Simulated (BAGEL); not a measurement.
# HF/def2-SVP (density fitting with AutoAux, Cartesian functions) run of TiO2 (titanium dioxide)

What is the energy change on altering one bond length of TiO2 (titanium dioxide) at HF/def2-SVP (density fitting with AutoAux, Cartesian functions)? 

Program for the calculation: BAGEL 1.2.2.

## 1. The structure to begin with

The species is TiO2 (3 atoms), meant as a singlet with charge 0. SMILES: `[O]=[Ti]=[O]`. The coordinates come from a PBE0-D4/def2-TZVP relaxation.

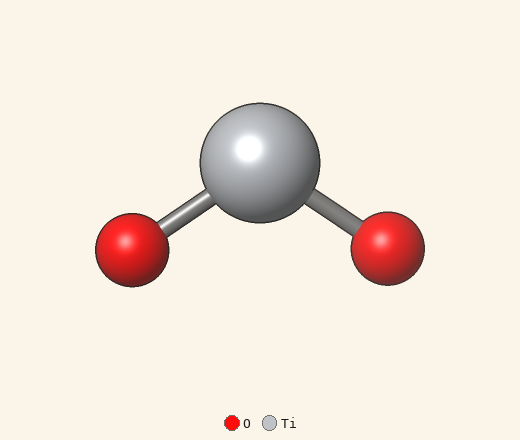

Viewed from a chosen angle; oxygen red, titanium light grey.

## 2. Energy and gradient at HF/def2-SVP (density fitting with AutoAux, Cartesian functions)

calc.json reads:

```json
{ "bagel" : [

{
  "title" : "molecule",
  "basis" : "svp",
  "df_basis" : "def2-svp-autoaux.json",
  "angstrom" : true,
  "cartesian" : true,
  "geometry" : [
    { "atom" : "O", "xyz" : [       0.921000,       0.928800,       0.444600 ] },
    { "atom" : "Ti", "xyz" : [       0.135000,      -0.492000,       0.331600 ] },
    { "atom" : "O", "xyz" : [      -1.056100,      -0.436800,      -0.776200 ] }
  ]
},

{
  "title" : "force",
  "method" : [
    {
      "title" : "hf",
      "thresh" : 1.0e-5
    }
  ]
}

]}
```

The basis set def2-SVP is read from a file made from the Basis Set Exchange's data (not shown).

On the command line:

```bash
BAGEL_NUM_THREADS=1 BAGEL calc.json > calc.out
```

Output:

```text
* using 1 threads per process

  ===============================================================
  ===============================================================

  Cartesian basis functions are used
  *** Geometry ***

  { "atom" : "O", "xyz" : [      1.740438,      1.755178,      0.840172 ] },
  { "atom" : "Ti", "xyz" : [      0.255113,     -0.929745,      0.626633 ] },
  { "atom" : "O", "xyz" : [     -1.995740,     -0.825432,     -1.466805 ] },

  Number of auxiliary basis functions:      769

  Since a DF basis is specified, we compute 2- and 3-index integrals:
    o Being stored without compression. Storage requirement is 0.027 GB

  Number of basis functions:       66
  Number of electrons      :       38

    * METHOD: MOLECULE                             0.51

  The gradients will be computed analytically.

  *** RHF ***

  === Nuclear Repulsion ===
   127.0099190101

      * DIIS with orbital gradients will be used.

  === RHF iteration (svp) ===
      0       -951.57655235          0.12507272           0.12
      1       -944.26110758          0.18738198           0.11
      2       -985.27060543          0.16169641           0.11
      3       -987.32152514          0.14354693           0.11
      4       -989.66383271          0.12256158           0.11
      5       -994.36841282          0.08135596           0.11
      6       -980.69422618          0.17876917           0.11
      7       -997.70837735          0.01614790           0.11
      8       -997.86568453          0.00301920           0.11
      9       -997.87062865          0.00077153           0.11
     10       -997.87139443          0.00048602           0.11
     11       -997.87171250          0.00014412           0.11
     12       -997.87177388          0.00006301           0.11
     13       -997.87178151          0.00003485           0.11
     14       -997.87178456          0.00001597           0.11
     15       -997.87178491          0.00001010           0.11
     16       -997.87178511          0.00000515           0.11
    * SCF iteration converged.

    * Permanent dipole moment:
           (   -0.698011,     2.543430,    -1.714181) a.u.

  * Nuclear energy gradient

    o Atom   0
        x          0.0067643308
        y          0.0262537683
        z         -0.0049763060
    o Atom   1
        x          0.0099023131
        y         -0.0362822283
        z          0.0244029964
    o Atom   2
        x         -0.0166666439
        y          0.0100284600
        z         -0.0194266904
  * Gradient computed with                              1.02

    * METHOD: FORCE                                2.89

  ===============================================================
```

It took 3.6 s on 1 thread of Arm Neoverse V2, shared host; peak memory 0.16 GiB.

## 3. The distorted shape at the same level

hf.json reads:

```json
{ "bagel" : [

{
  "title" : "molecule",
  "basis" : "svp",
  "df_basis" : "def2-svp-autoaux.json",
  "angstrom" : true,
  "cartesian" : true,
  "geometry" : [
    { "atom" : "O", "xyz" : [    0.842408,    0.786735,    0.433301 ] },
    { "atom" : "Ti", "xyz" : [    0.135000,   -0.492000,    0.331600 ] },
    { "atom" : "O", "xyz" : [   -1.056100,   -0.436800,   -0.776200 ] }
  ]
},
{
  "title" : "force",
  "method" : [
    { "title" : "hf", "thresh" : 1.0e-5 }
  ]
}

]}
```

The basis set def2-SVP is read from a file made from the Basis Set Exchange's data (not shown).

On the command line:

```bash
BAGEL_NUM_THREADS=1 BAGEL hf.json > hf.out
```

Output:

```text
* using 1 threads per process

  ===============================================================
  ===============================================================

  Cartesian basis functions are used
  *** Geometry ***

  { "atom" : "O", "xyz" : [      1.591920,      1.486714,      0.818820 ] },
  { "atom" : "Ti", "xyz" : [      0.255113,     -0.929745,      0.626633 ] },
  { "atom" : "O", "xyz" : [     -1.995740,     -0.825432,     -1.466805 ] },

  Number of auxiliary basis functions:      769

  Since a DF basis is specified, we compute 2- and 3-index integrals:
    o Being stored without compression. Storage requirement is 0.027 GB

  Number of basis functions:       66
  Number of electrons      :       38

    * METHOD: MOLECULE                             0.52

  The gradients will be computed analytically.

  *** RHF ***

  === Nuclear Repulsion ===
   134.0199522388

      * DIIS with orbital gradients will be used.

  === RHF iteration (svp) ===
      0       -956.76438473          0.14709917           0.12
      1       -943.92775640          0.20095334           0.11
      2       -995.50930585          0.06460543           0.11
      3       -997.20173158          0.03208630           0.11
      4       -997.69643910          0.01623986           0.11
      5       -997.83576086          0.00506516           0.11
      6       -997.84699422          0.00089961           0.11
      7       -997.84787323          0.00034898           0.11
      8       -997.84813125          0.00016786           0.11
      9       -997.84821883          0.00008324           0.11
     10       -997.84823778          0.00005039           0.11
     11       -997.84824466          0.00002496           0.11
     12       -997.84824555          0.00001058           0.11
     13       -997.84824584          0.00000783           0.11
    * SCF iteration converged.

    * Permanent dipole moment:
           (   -1.101089,     2.072219,    -1.881300) a.u.

  * Nuclear energy gradient

    o Atom   0
        x         -0.1012464397
        y         -0.1767979213
        z         -0.0171931768
    o Atom   1
        x          0.0990957734
        y          0.1732207450
        z          0.0167523260
    o Atom   2
        x          0.0021506663
        y          0.0035771763
        z          0.0004408508
  * Gradient computed with                              1.02

    * METHOD: FORCE                                2.60

  ===============================================================
```

It took 3.3 s on 1 thread of Arm Neoverse V2, shared host; peak memory 0.16 GiB.

## 4. Results

Level: HF/def2-SVP (density fitting with AutoAux, Cartesian functions).

| quantity | value |
| --- | --- |
| first shape: total energy | -997.87179 Eh |
| first shape: dipole moment | 8.00 D |
| first shape: largest force on an atom | 2.305 eV/Å |
| distorted shape: total energy | -997.84825 Eh |
| distorted shape: dipole moment | 7.64 D |
| distorted shape: largest force on an atom | 10.514 eV/Å |
| energy change with the O1–Ti2 bond shortened from 1.628 to 1.465 Å | 0.641 eV |

**Reading.** With the O1–Ti2 bond shortened from 1.628 to 1.465 Å the energy rises by 0.64 eV (14.8 kcal/mol). The first shape isn't relaxed at this level, so the change isn't measured from a minimum. The largest force (first shape) is 2.31 eV/Å: the shape isn't a stationary point for this species at this level.
